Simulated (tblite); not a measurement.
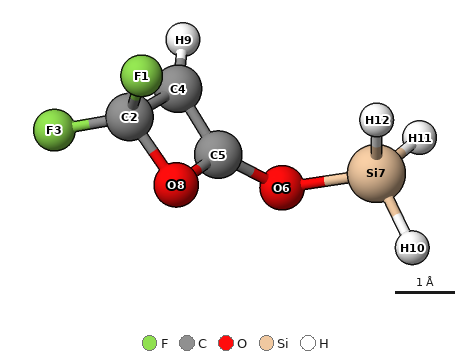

Figure 1. The input geometry (ball-and-stick view, seen at a tilt; atoms are numbered from 1 in the order of the input). Bond lengths as drawn: C–C 1.33 to 1.49 Å, C–F 1.35 to 1.39 Å, C–H 1.07 Å, C–O 1.38 to 1.41 Å, H–Si 1.46 to 1.48 Å and O–Si 1.73 Å.

# Run report: C3H4F2O2Si, geometry relaxation (part 1 of 2)

C3H4F2O2Si, SMILES FC1(F)C=C(O[SiH3])O1, computed with GFN2-xTB geometry optimisation, gas phase (tblite 0.8.0).

It belongs to a series of runs on one base structure; here: ring closed by a new C-C bond.

Input:
```
{"job": {"kind": "relax", "xc": "GFN2-xTB", "basis": "xTB"}, "charge": 0, "multiplicity": 1}
F     -2.211400    -0.984700     1.532700
C     -2.011000    -0.751100     0.180300
F     -3.050400    -0.996200    -0.651600
C     -1.364400     0.559800    -0.109800
C     -0.284800    -0.138500    -0.436000
O      0.996800     0.204600    -0.912800
Si     2.308700     0.410700     0.194300
O     -0.810600    -1.391900    -0.188500
H     -1.582600     1.602100    -0.075700
H      3.357400    -0.577800    -0.050300
H      2.815900     1.779500    -0.038700
H      1.837700     0.282800     1.589000
```

The first line tells a small driver script what to run in tblite; the rest is the geometry in Å.

Run on 1 CPU thread, shared host.

Launched with:
```bash
OMP_NUM_THREADS=1 python <driver script> task.json out
```

Log:
```
step      E/eV     max force
  0    -755.92140    3.793
  1    -756.23099    1.995
  2    -756.38032    1.503
  3    -756.48413    0.802
  4    -756.52961    0.475
  5    -756.54307    0.465
  6    -756.56903    0.288
  7    -756.57569    0.223
  8    -756.58293    0.202
  9    -756.58665    0.190
 10    -756.59044    0.143
 11    -756.59293    0.146
 12    -756.59485    0.129
 13    -756.59629    0.117
 14    -756.59759    0.119
 15    -756.59889    0.118
 16    -756.60040    0.119
 17    -756.60205    0.120
 18    -756.60358    0.112
 19    -756.60483    0.114
 20    -756.60597    0.098
 21    -756.60737    0.122
 22    -756.60931    0.188
 23    -756.61178    0.210
 24    -756.61445    0.182
 25    -756.61702    0.140
 26    -756.61958    0.128
 27    -756.62265    0.155
 28    -756.62677    0.181
 29    -756.63160    0.204
 30    -756.63613    0.264
 31    -756.64073    0.263
 32    -756.64392    0.236
 33    -756.64769    0.235
 34    -756.65077    0.172
 35    -756.65453    0.124
 36    -756.65719    0.130
 37    -756.66013    0.155
 38    -756.66433    0.181
 39    -756.67190    0.240
 40    -756.68214    0.265
 41    -756.68707    0.314
 42    -756.69603    0.404
 43    -756.70426    0.251
 44    -756.71484    0.216
 45    -756.72396    0.306
 46    -756.73579    0.432
 47    -756.74971    0.381
 48    -756.76202    0.234
 49    -756.76923    0.281
 50    -756.76836    0.446
 51    -756.77836    0.186
 52    -756.78268    0.188
 53    -756.79002    0.171
 54    -756.79475    0.168
 55    -756.79936    0.191
 56    -756.80246    0.204
 57    -756.80523    0.145
 58    -756.80789    0.130
 59    -756.80936    0.105
 60    -756.81064    0.087
 61    -756.81171    0.070
 62    -756.81234    0.049
 63    -756.81268    0.043
 64    -756.81307    0.059
 65    -756.81363    0.074
 66    -756.81441    0.087
 67    -756.81524    0.071
 68    -756.81588    0.059
 69    -756.81631    0.052
 70    -756.81663    0.052
 71    -756.81698    0.053
 72    -756.81750    0.093
 73    -756.81825    0.116
 74    -756.81899    0.096
 75    -756.81940    0.046
 76    -756.81955    0.024
 77    -756.81961    0.017
 78    -756.81966    0.016
 79    -756.81970    0.016
 80    -756.81976    0.022
 81    -756.81982    0.022
 82    -756.81987    0.018
 83    -756.81990    0.013
 84    -756.81992    0.013
 85    -756.81994    0.016
 86    -756.81998    0.018
 87    -756.82002    0.019
 88    -756.82006    0.016
 89    -756.82008    0.012
 90    -756.82011    0.016
 91    -756.82016    0.022
 92    -756.82025    0.036
 93    -756.82043    0.052
 94    -756.82071    0.070
 95    -756.82108    0.072
 96    -756.82144    0.049
 97    -756.82164    0.025
 98    -756.82173    0.023
 99    -756.82180    0.026
100    -756.82191    0.036
101    -756.82213    0.052
102    -756.82260    0.068
103    -756.82316    0.058
104    -756.82340    0.031
105    -756.82343    0.022
106    -756.82350    0.010
107    -756.82351    0.008
```

Trajectory as extended XYZ (Å, eV, eV/Å), 18 of the 108 frames kept, from step=0 to step=107:
```
12
Properties=species:S:1:pos:R:3:forces:R:3 step=0 energy=-755.92140
F    -2.2114   -0.9847    1.5327   -0.7700  -0.1010  -1.6930
C    -2.0110   -0.7511    0.1803    0.1690   0.4760   0.5750
F    -3.0504   -0.9962   -0.6516    0.3460  -0.6150   1.3540
C    -1.3644    0.5598   -0.1098    0.3620   1.3200   0.0380
C    -0.2848   -0.1385   -0.4360    3.2600   1.3680  -1.3750
O     0.9968    0.2046   -0.9128   -2.2780  -1.1590   2.3610
Si    2.3087    0.4107    0.1943   -0.4860   0.1770  -0.2970
O    -0.8106   -1.3919   -0.1885    0.2980  -1.0530  -0.3760
H    -1.5826    1.6021   -0.0757   -0.3110  -0.0460   0.0700
H     3.3574   -0.5778   -0.0503   -0.2430  -0.0470  -0.1890
H     2.8159    1.7795   -0.0387   -0.2940  -0.3300  -0.1020
H     1.8377    0.2828    1.5890   -0.0530   0.0110  -0.3680
12
Properties=species:S:1:pos:R:3:forces:R:3 step=6 energy=-756.56903
F    -2.2861   -0.9973    1.4385    0.1670   0.0420  -0.0310
C    -1.9644   -0.7127    0.1656    0.1290   0.0110  -0.0010
F    -3.0327   -1.0694   -0.5476   -0.0020  -0.0910  -0.2090
C    -1.3166    0.6144   -0.1086    0.0520   0.0050  -0.0310
C    -0.2259   -0.0899   -0.4427    0.0770   0.1890   0.0360
O     1.0046    0.1238   -0.7857   -0.0830  -0.0550   0.1460
Si    2.3119    0.4088    0.2130   -0.0990   0.0400  -0.0030
O    -0.7650   -1.3697   -0.2365   -0.1900   0.0620   0.1190
H    -1.6228    1.6350   -0.0660   -0.0020  -0.0830   0.0330
H     3.3088   -0.5894   -0.0946    0.0700  -0.2200  -0.1720
H     2.7653    1.7597   -0.0748   -0.0870   0.0880  -0.1150
H     1.8242    0.2860    1.5722   -0.0320   0.0130   0.2260
12
Properties=species:S:1:pos:R:3:forces:R:3 step=13 energy=-756.59629
F    -2.2646   -0.9816    1.4279   -0.0980  -0.0020   0.0070
C    -1.9593   -0.7065    0.1505    0.0200  -0.0480   0.0100
F    -3.0082   -1.0908   -0.5798   -0.0550  -0.0290  -0.0100
C    -1.3222    0.6249   -0.1169    0.0120  -0.0200  -0.0240
C    -0.2238   -0.0780   -0.4226    0.0660   0.0840   0.0200
O     1.0086    0.1140   -0.7409    0.0200   0.0420  -0.0320
Si    2.3220    0.4006    0.2383   -0.0250   0.0210  -0.0120
O    -0.7611   -1.3591   -0.2281   -0.0330   0.0230   0.0120
H    -1.6347    1.6410   -0.0532    0.0100  -0.0410  -0.0080
H     3.2837   -0.6223   -0.1432   -0.0220  -0.0110  -0.0070
H     2.7220    1.7609   -0.1105   -0.0050  -0.0310   0.0060
H     1.8388    0.2963    1.6115    0.1100   0.0110   0.0380
12
Properties=species:S:1:pos:R:3:forces:R:3 step=19 energy=-756.60483
F    -2.3011   -0.9726    1.4153   -0.0080  -0.0260   0.0190
C    -1.9633   -0.7123    0.1426   -0.0370  -0.0100   0.0160
F    -3.0028   -1.1074   -0.5986    0.0280  -0.0260  -0.0470
C    -1.3316    0.6199   -0.1265   -0.0290   0.0280   0.0190
C    -0.2217   -0.0690   -0.4110   -0.0470  -0.0260  -0.0020
O     1.0049    0.1438   -0.7304   -0.0070  -0.0230   0.0630
Si    2.3249    0.3975    0.2452    0.0710   0.0190  -0.0030
O    -0.7536   -1.3558   -0.2113   -0.0010  -0.0260   0.0080
H    -1.6399    1.6329   -0.0520   -0.0640   0.0910  -0.0250
H     3.2577   -0.6409   -0.1658    0.0030  -0.0010   0.0130
H     2.7074    1.7549   -0.1228    0.0570   0.0140   0.0110
H     1.9202    0.3083    1.6482    0.0350  -0.0150  -0.0730
12
Properties=species:S:1:pos:R:3:forces:R:3 step=25 energy=-756.61702
F    -2.3766   -0.9820    1.3949    0.0040   0.0100  -0.0880
C    -1.9890   -0.7211    0.1357   -0.0190   0.0480  -0.0560
F    -2.9767   -1.1554   -0.6562   -0.0180   0.0600   0.0450
C    -1.3723    0.6275   -0.1254   -0.0120  -0.0460   0.0080
C    -0.2426   -0.0487   -0.3739   -0.0090  -0.0070   0.1400
O     0.9891    0.1746   -0.6601   -0.0230   0.0620   0.0000
Si    2.3654    0.4050    0.2363   -0.0170  -0.0560   0.0120
O    -0.7577   -1.3430   -0.1703    0.0690   0.0330   0.0510
H    -1.6919    1.6440   -0.0782   -0.0440  -0.1130  -0.0260
H     3.2329   -0.6781   -0.1975    0.0610   0.0280  -0.0570
H     2.7421    1.7623   -0.1366    0.0640  -0.0200  -0.0400
H     2.0785    0.3142    1.6639   -0.0560   0.0020   0.0120
12
Properties=species:S:1:pos:R:3:forces:R:3 step=31 energy=-756.64073
F    -2.5496   -0.9955    1.3073   -0.0890  -0.0390   0.0980
C    -2.0371   -0.7402    0.0958    0.0380  -0.0470   0.1270
F    -2.9225   -1.2206   -0.7827    0.1130  -0.0520  -0.0480
C    -1.4628    0.6258   -0.1263    0.0040   0.0090   0.0200
C    -0.2760    0.0064   -0.2084    0.0870   0.1140  -0.2200
O     0.9462    0.3085   -0.4495    0.0350   0.1120   0.1060
Si    2.4521    0.3889    0.2290   -0.0060   0.0050   0.0050
O    -0.7415   -1.3090   -0.0334   -0.1290   0.0770  -0.0160
H    -1.8649    1.6126   -0.1576    0.0590  -0.0670  -0.0110
H     3.2102   -0.7280   -0.3226   -0.0350   0.0410  -0.0200
H     2.8610    1.7227   -0.2040    0.0110  -0.1000  -0.0560
H     2.3862    0.3278    1.6852   -0.0870  -0.0510   0.0150
12
Properties=species:S:1:pos:R:3:forces:R:3 step=38 energy=-756.66433
F    -2.6574   -1.0169    1.2626    0.1060  -0.0410  -0.0220
C    -2.0457   -0.7511    0.0995    0.0880  -0.0710  -0.0570
F    -2.8266   -1.2732   -0.8521   -0.0330  -0.1150  -0.0520
C    -1.5153    0.6285   -0.1161    0.0560   0.0740   0.0130
C    -0.2978    0.0662   -0.1434    0.1310   0.0540   0.0690
O     0.9181    0.4453   -0.2847   -0.0220   0.0730  -0.0690
Si    2.4864    0.3661    0.2358   -0.0700   0.0350  -0.0830
O    -0.7204   -1.2643    0.0485   -0.0300  -0.0110   0.1340
H    -1.9572    1.5872   -0.2123   -0.0300   0.1510  -0.0070
H     3.1848   -0.7411   -0.4157   -0.1510  -0.0300   0.0960
H     2.9474    1.6509   -0.2849   -0.0420  -0.0500   0.0490
H     2.4850    0.3017    1.6956   -0.0030  -0.0670  -0.0690
12
Properties=species:S:1:pos:R:3:forces:R:3 step=44 energy=-756.71484
F    -2.6966   -1.0610    1.1959    0.0540  -0.0060  -0.0510
C    -2.0110   -0.7667    0.0815    0.0730  -0.0280   0.0650
F    -2.6510   -1.3961   -0.9176    0.0900   0.1630   0.1060
C    -1.5645    0.6553   -0.1157    0.0790  -0.0570  -0.0890
C    -0.3132    0.1758   -0.0416    0.0100   0.0490  -0.0820
O     0.8736    0.6465   -0.1537    0.0660  -0.0310   0.0810
Si    2.4592    0.3435    0.2303   -0.0730  -0.0280  -0.1120
O    -0.6516   -1.1741    0.1680    0.0060   0.0450  -0.0130
H    -2.0140    1.6097   -0.2590   -0.1410  -0.1030  -0.0040
H     3.0191   -0.8094   -0.4664   -0.1700  -0.1250   0.0460
H     2.9861    1.5576   -0.3692    0.0290   0.1160   0.0900
H     2.5652    0.2181    1.6802   -0.0230   0.0050  -0.0360
12
Properties=species:S:1:pos:R:3:forces:R:3 step=50 energy=-756.76836
F    -2.6496   -1.1025    1.1483    0.0530  -0.0120   0.0330
C    -1.9064   -0.7735    0.0845   -0.1900   0.2140  -0.0030
F    -2.4161   -1.4486   -0.9468   -0.1560  -0.2260  -0.1760
C    -1.5782    0.6727   -0.1552   -0.3300   0.1810   0.1610
C    -0.3070    0.3062    0.0183    0.3250  -0.0440   0.0520
O     0.8526    0.8447   -0.0203   -0.2300   0.1180  -0.1670
Si    2.3935    0.3046    0.1862    0.3340   0.1120   0.2730
O    -0.5379   -1.0590    0.2624    0.1730  -0.0070   0.0080
H    -2.1245    1.5782   -0.2986   -0.0010  -0.1630  -0.0730
H     2.7040   -0.9473   -0.4791   -0.0910  -0.0710  -0.1670
H     3.0041    1.4989   -0.3940    0.0610  -0.1480   0.0680
H     2.5666    0.1249    1.6270    0.0530   0.0470  -0.0080
12
Properties=species:S:1:pos:R:3:forces:R:3 step=57 energy=-756.80523
F    -2.6065   -1.1325    1.1299    0.0200  -0.0910   0.0670
C    -1.8551   -0.7691    0.0855   -0.0430   0.0110  -0.0020
F    -2.2983   -1.4864   -0.9577   -0.0700   0.0110  -0.0040
C    -1.5939    0.6909   -0.1259   -0.0320  -0.0760  -0.1190
C    -0.3003    0.3855    0.0450    0.0000   0.0060   0.0290
O     0.8462    0.9566    0.0107   -0.0820   0.0190  -0.0100
Si    2.3586    0.2886    0.1975    0.0920   0.0330   0.0130
O    -0.4739   -0.9869    0.2963    0.0890   0.0160   0.0220
H    -2.2070    1.5237   -0.3651    0.0120   0.1070  -0.0070
H     2.4597   -0.9741   -0.5178   -0.0140  -0.0050  -0.0730
H     3.0738    1.4144   -0.3856    0.0470  -0.0420   0.0040
H     2.5979    0.0887    1.6201   -0.0180   0.0120   0.0800
```

The GFN2-xTB geometry optimisation behind this (12 atoms in its input) took 1.1 s of wall time on one thread of Arm Neoverse N1, with a peak memory of 0.18 GiB. The machine was shared with other jobs.
